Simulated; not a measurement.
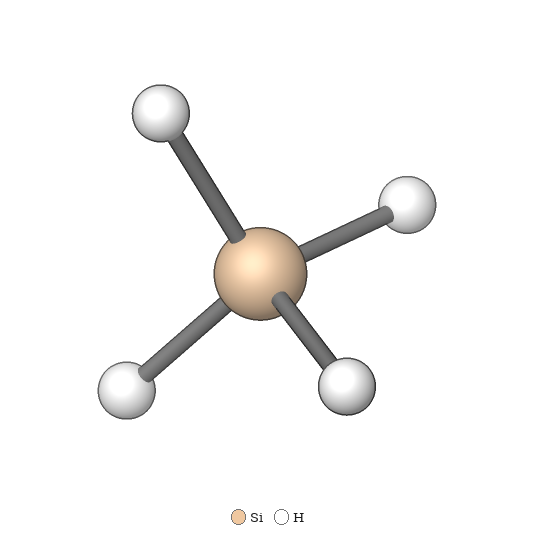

A ball-and-stick model of a molecule. Every bond is drawn as one stick, whatever its order.

**Give the formula.**

SiH4, 5 atoms: 1 silicon and 4 hydrogen.

**How many atoms are distinct by symmetry?**

2: 1 Si, 4 H.

The parts below concern this one geometry. Atoms keep their numbers from picture to picture. The computed structure is the end point of a PBE0-D4/def2-TZVP optimisation.

## Shape

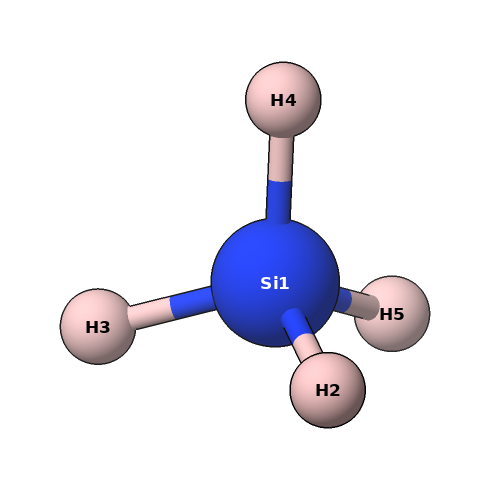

Numbered structure.

Give the bond lengths.

```tsv
bond	length (Å)
Si1–H2	1.485
Si1–H3	1.485
Si1–H4	1.485
Si1–H5	1.485
```

## Electronic properties

Level of theory: RKS PBE0-D4/def2-TZVPP.

**Give the HOMO–LUMO gap at this level.**

10.92 eV.

**What is the HOMO energy (Kohn–Sham orbital)?**

−9.86 eV.

## Vibrations

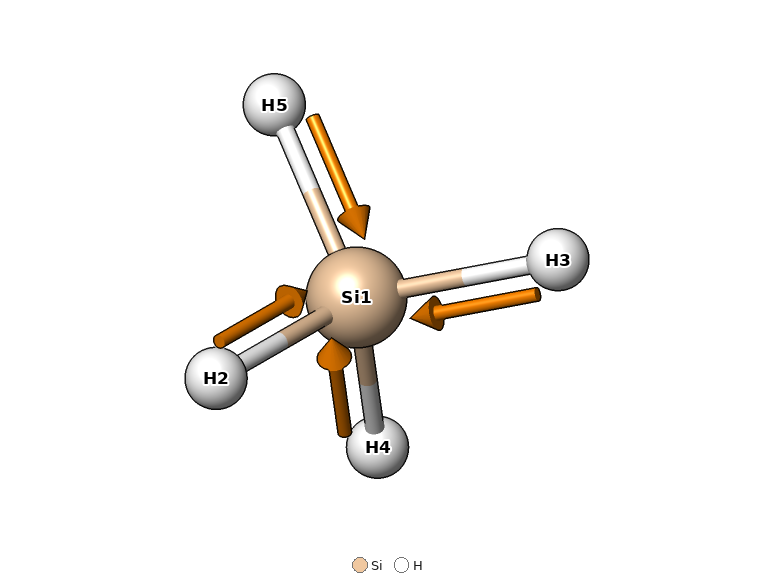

The arrows show one normal mode. Harmonic vibrations computed with RKS PBE0-D4/def2-TZVP at a stationary point of the same level.

**Describe the motion.**

Mostly in-phase stretching of 4 Si–H bonds.

**Estimate its harmonic wavenumber.**

2235 cm⁻¹; it is mode 6 of 9 counted from the lowest.

## Thermal motion

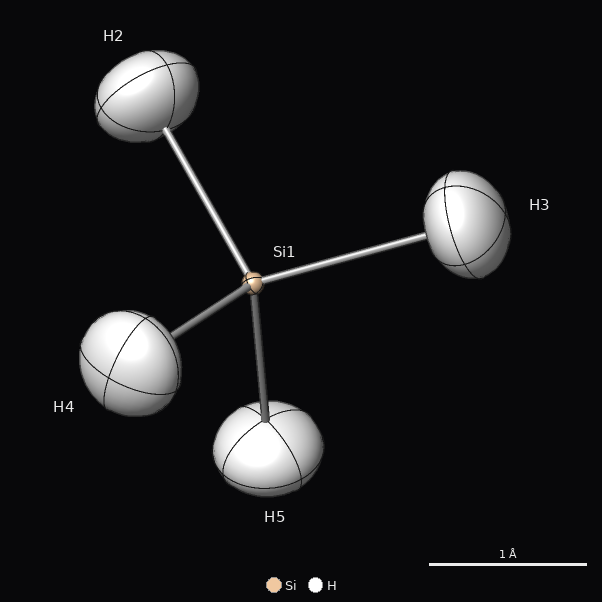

Displacement ellipsoids at the 50 % level, enlarged 2 times, from the internal vibrations of the free molecule (harmonic, no overall translation or rotation; no half-axis is drawn under 0.075 Å). Vibrations computed with RKS PBE0-D4/def2-TZVP. Temperature: 600 K.

List U_eq and the three principal root-mean-square amplitudes for each kind of atom.

```tsv
atom	U_eq (Å²)	rms amplitudes (Å)
Si1	0.00008	0.009, 0.009, 0.009
H2, H3, H4, H5	0.0112	0.085, 0.115, 0.115
```

Wall times with 5 atoms in the input: PBE0-D4/def2-TZVPP, 0.3 s; PBE0-D4/def2-TZVP relaxation, 0.95 s; PBE0-D4/def2-TZVP vibrational analysis, 4.4 s. They ran on 4 threads of AMD EPYC 7R13. Launch command: `dft run in.yaml --threads 4 --pin off --events-out ev --progress --plain --max-ram 66560MiB --backend cpu`. Each time covers all that its run computed. The hosts were shared with other jobs. The program was a development build.
